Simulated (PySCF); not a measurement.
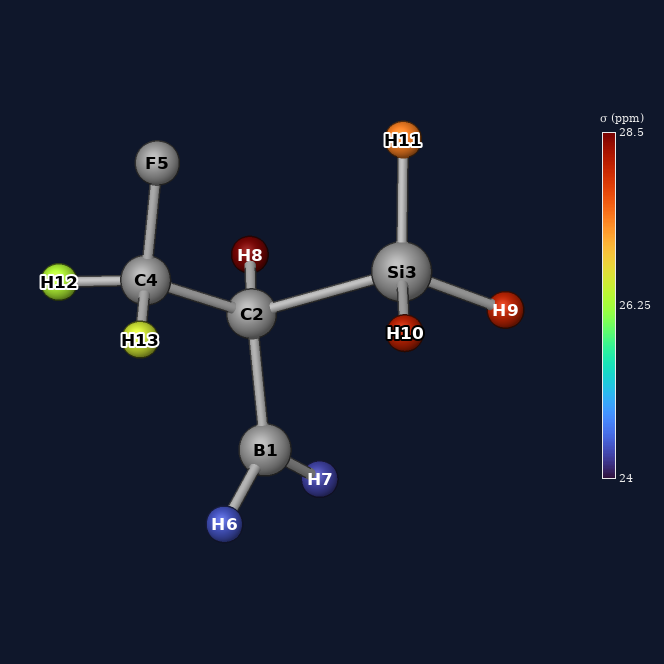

Atoms are coloured by their isotropic NMR shieldings (H only, the others grey). The computed structure is the end point of a GFN2-xTB optimisation. No frequency run is at hand to confirm it as a minimum. Level of theory: GIAO PBE0/pcSseg-1 NMR shielding, non-relativistic, gas phase (PySCF 2.14.0).

List the isotropic NMR shieldings of the H atoms.

| atom | σ (ppm) |
| --- | --- |
| H6 | 24.41 |
| H7 | 24.31 |
| H8 | 28.48 |
| H9 | 28.05 |
| H10 | 28.08 |
| H11 | 27.36 |
| H12 | 26.37 |
| H13 | 26.57 |

The geometry is semi-empirical. Around B, Si such bond lengths and angles can be off by a tenth of an ångström or more and by several degrees, and values that hang on the shape move with them.

The PBE0/pcSseg-1 NMR shielding run behind this (13 atoms in its input) took 11 s of wall time on one thread (processor not recorded).
